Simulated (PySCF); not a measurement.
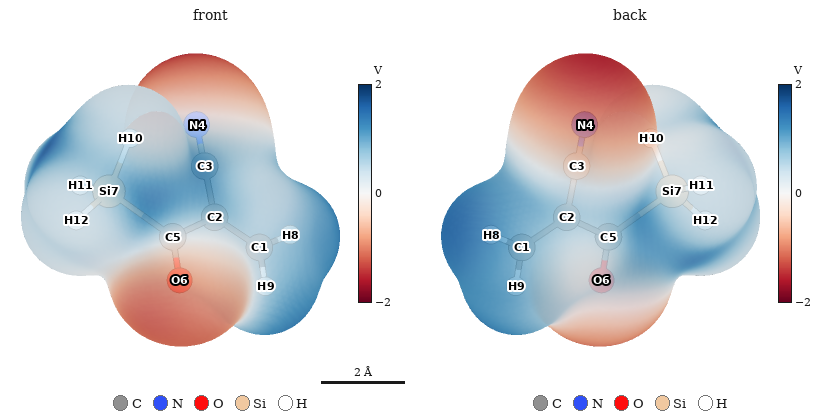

The picture shows: C$_{4}$H$_{5}$NOSi (SMILES C=C(C#N)C(=O)[SiH3]). The molecular electrostatic potential painted on the density surface at 0.002 e/bohr³, seen from the front and from behind; the colour scale runs from red (negative) to blue (positive).

Geometry: GFN2-xTB.

All numbers below come from PBE0/pcSseg-1, SCF density, gas phase, non-relativistic in PySCF 2.14.0.

Input file:

```
{"job": {"kind": "nmr", "xc": "PBE0", "basis": "pcSseg-1"}, "charge": 0, "multiplicity": 1}
C     -1.429355    -0.372785     1.635086
C     -0.573229     0.097874     0.722354
C     -0.219291     1.465502     0.673013
N      0.067964     2.574951     0.634107
C      0.049505    -0.816874    -0.294556
O     -0.227977    -1.996143    -0.291247
Si     1.278557    -0.070876    -1.576678
H     -1.893513     0.254177     2.377901
H     -1.672469    -1.423795     1.636731
H      0.535119     0.945002    -2.318588
H      2.370828     0.519814    -0.806402
H      1.715060    -1.177534    -2.417747
```

Launched as:

```sh
OMP_NUM_THREADS=1 python probes_run.py task.json out
```

### Describe the electrostatic potential map.

The most negative region (about −1.6 V) lies over N4, the most positive (about +1.6 V) over Si7 and H8. N4 is a likely acceptor of a hydrogen bond.

Time and hardware: the PBE0/pcSseg-1 NMR shielding run behind this (12 atoms in its input) took 39 s of wall time on one thread of Arm Neoverse N1, with a peak memory of 0.72 GiB. The host was shared, so the time is rough.
